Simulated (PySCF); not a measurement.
# Propanamide (C₃H₇NO): spin-spin couplings and electronic excitations at several levels of theory

Computed with PySCF 2.14.0, with density-fitted response routines of our own, on a single molecule in the gas phase. Atoms count from 0, in the outputs and in this text.

### Step 1. The molecule as given

12 atoms, charge 0, multiplicity 1; geometry from: MMFF94s.

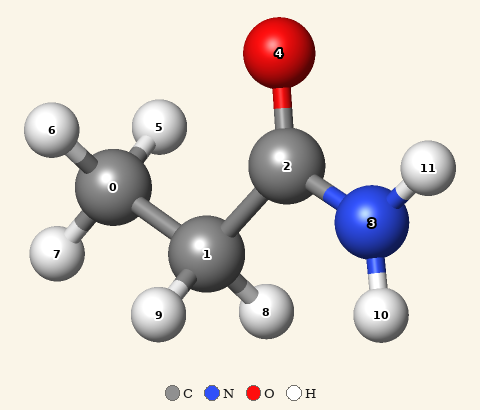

The starting geometry (carbon grey, nitrogen blue, oxygen red, hydrogen white), atoms numbered.

### Step 2. Geometry optimisation at PBE0-D3(BJ)/def2-SVP

The job: settings as JSON, then the geometry in Å.

```
{"job": {"xc": "PBE0", "basis": "def2-SVP", "d3": "d3bj", "grid": 1, "kind": "geom"}, "charge": 0, "multiplicity": 1}
C     -1.685753    -0.127562    -0.164345
C     -0.225511    -0.540451    -0.168571
C      0.699894     0.612125     0.153161
N      2.023011     0.279038     0.158702
O      0.338299     1.756678     0.393338
H     -1.874952     0.655695    -0.905859
H     -1.981637     0.260788     0.815842
H     -2.325007    -0.983806    -0.400354
H      0.043767    -0.936930    -1.153963
H     -0.063118    -1.332593     0.570917
H      2.360480    -0.652901    -0.034196
H      2.690526     1.009919     0.367719
```

Started as:

```bash
$ OMP_NUM_THREADS=1 python probes_run.py task.json out
```

The driver reads the jobs from task.json and runs them one after another.

**Question.** How long does this first job take on 1 thread of Arm Neoverse V2, shared host, and how much memory does it need?

About 16 s, with a peak of 0.46 GiB.
